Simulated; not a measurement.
# Single-point calculation of AlNH₃ (charge −1)

System: AlNH₃, charge −1.
Method: B2PLYP/def2-TZVPP, RKS.

The geometry was optimised with wB97X-V/def2-SVP.

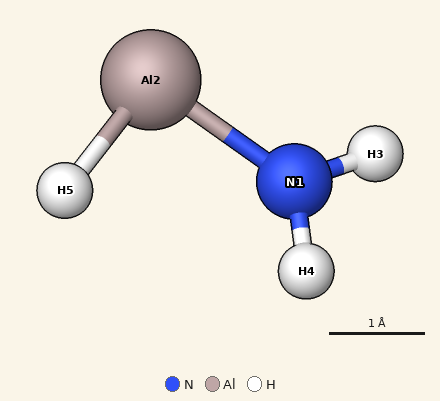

Fig. 1: The structure (ball-and-stick view, seen at an oblique angle; atoms are numbered from 1 in the order of the input). Sticks mark near contacts. Bond lengths as drawn: Al–H 1.72 Å, Al–N 1.86 Å and H–N 1.02 Å.

**Input file**
```yaml
crystal:
  periodic: [false, false, false]
  atoms:
    - {symbol: "N", position_ang: [-0.103467, -0.610444, 0.162473]}
    - {symbol: Al, position_ang: [1.036414, 0.854384, 0.224538]}
    - {symbol: H, position_ang: [0.095906, -1.496010, 0.622596]}
    - {symbol: H, position_ang: [-1.000799, -0.674850, -0.314607]}
    - {symbol: H, position_ang: [0.021946, 1.853320, -0.736400]}
basis:
  gaussian: {orbitals: def2-TZVPP}
correlation: {frozen_orbitals: {Al: 5, H: 0, "N": 1}}
hamiltonian: {xc: {name: B2PLYP}}
total_charge: -1
```

Machine: 1 thread of Arm Neoverse V2, 112 GiB of memory available, shared host.

Command:
```bash
dft run run.yaml --threads 1 --pin off --max-ram 3480MiB --events-out events.jsonl --progress --plain --runs-dir runs
```

**What the program printed**
```
Functional definition: B2PLYP
  name "B2PLYP"
  parameter a = 0.53
  parameter c = 0.27
  exchange = (1 - a)*b88_x + a*exact_x
  correlation = (1 - c)*lyp_c + c*(mp2_os + mp2_ss)
680 factors; integrals over basis functions are off by at most 7.8e-4 eV
mean field evaluation 1: about -8128.9409 eV, gradient 1.5e1 eV
mean field evaluation 2: about -8128.9397 eV, gradient 1.5e1 eV
mean field evaluation 4: about -8129.5983 eV, gradient 3.3e0 eV
mean field evaluation 8: about -8129.6224 eV, gradient 9.8e-2 eV
mean field evaluation 16: about -8129.6224 eV, gradient 5.7e-5 eV
mean field -8129.62241058 eV, -298.7581131327 hartree, gradient 3.4e-6 eV, S^2 0.000000; 0 other end points of the search recorded, 0 dependent functions left out
6 core orbitals not correlated: weight in the atoms' cores, before any rotation towards them, 1.000 or more for the frozen orbitals, at most 0.000 for the correlated occupied ones
reference -8129.62254670 eV, -298.7581181350 hartree; 6, 6 occupied and 103, 103 virtual orbitals, 680 factors
second order -10.41155243 eV of doubles, -0.00000000 eV of singles
Total energy: -8132.43366585 eV, -298.8614248585 hartree
```

**Results in brief**

```json
{"quantity": "outcome", "value": "converged"}
{"quantity": "total energy", "value": "−298.861425 hartree"}
{"quantity": "SCF energy", "value": "−298.758118 hartree"}
{"quantity": "basis functions", "value": "115"}
{"quantity": "SCF solution under orbital rotations", "value": "stable"}
{"quantity": "wall time", "value": "2.5 s"}
{"quantity": "peak memory", "value": "0.14 GiB"}
```
